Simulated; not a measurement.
# Electron bands of BAs

A single layer of BAs with a hexagonal cell, flat; a = 3.355 Å in the plane. The bands below were taken from a PBEsol calculation by the program (a plane-wave cutoff of 420 eV and 6 × 6 × 1 k-points). Dots are the computed points. Zero is the top of the valence band.

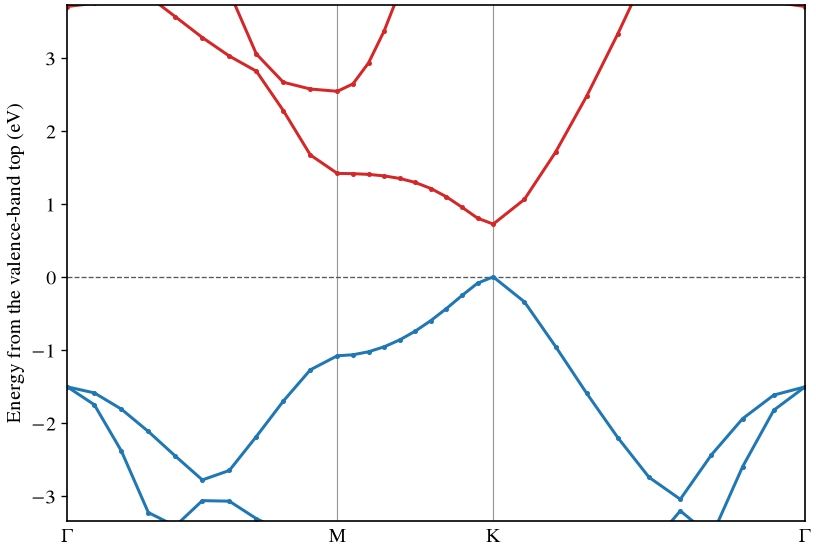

Both band edges lie at K on this path. The gap is 0.72 eV and direct on this path, to within 0.01 eV. PBEsol as a rule gives too small a gap, so the measured one is probably larger. The run leaves out spin–orbit coupling, which splits some of these bands by up to a few tenths of an eV.

Cost of the run (SCF and bands, PBEsol, BAs, 2 atoms, k-mesh 6×6×1, cutoff 420 eV): 1.3 s of wall time on 4 threads of Intel Xeon 6975P-C (Granite Rapids), shared host.
